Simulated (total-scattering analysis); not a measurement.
# Which pairs make the peaks of G(r)? The case of hydrogen peroxide

88 atoms of hydrogen peroxide at 310 K were simulated by ab initio molecular dynamics, DFT, revPBE-D3(BJ), plane waves, PAW, Langevin thermostat, no spin, fixed volume, run in the unnamed code. The density is 1.44 g/cm³, the mean pressure 1.0 GPa. All curves are averages over 0.8 ps. Such a short run of a small cell gives bond lengths well, but not slow rearrangements or the number of rare bonds. It starts from the last frame of a classical run.

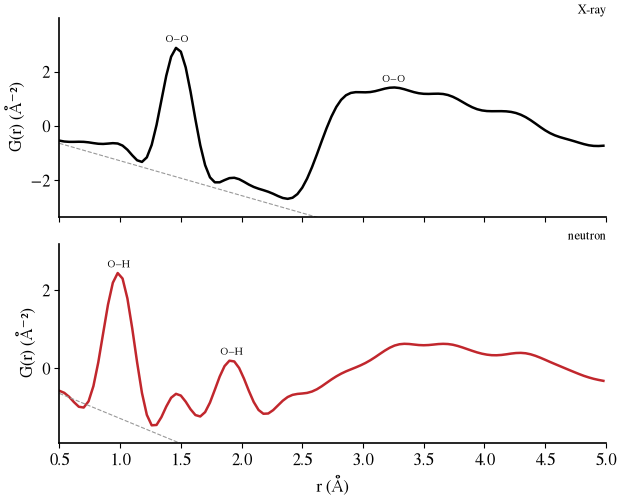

In the X-ray curve the peak at 1.47 Å comes mainly from O–O pairs and that at 3.25 Å from O–O pairs. In the neutron curve the peak at 0.99 Å comes mainly from O–H pairs and that at 1.92 Å from O–H pairs. X-rays bring out O–O (79 % of their weight at Q = 0, 22 % for neutrons), neutrons O–H (50 % against 20 %). Hydrogen is taken as deuterium. The dashed line is −4πρ₀r, with 0.1020 atoms per Å³; G(r) runs along it at small r, where there are no pairs. The curves include the broadening of a measurement up to Q = 20 Å⁻¹ with a Lorch window.

Measured cost: 69 min on 4 threads of Arm Neoverse V1, shared host (unnamed code, dynamics of 1034 steps, revPBE-D3(BJ), HO, 88 atoms, k-mesh 1×1×1, cutoff 420 eV).
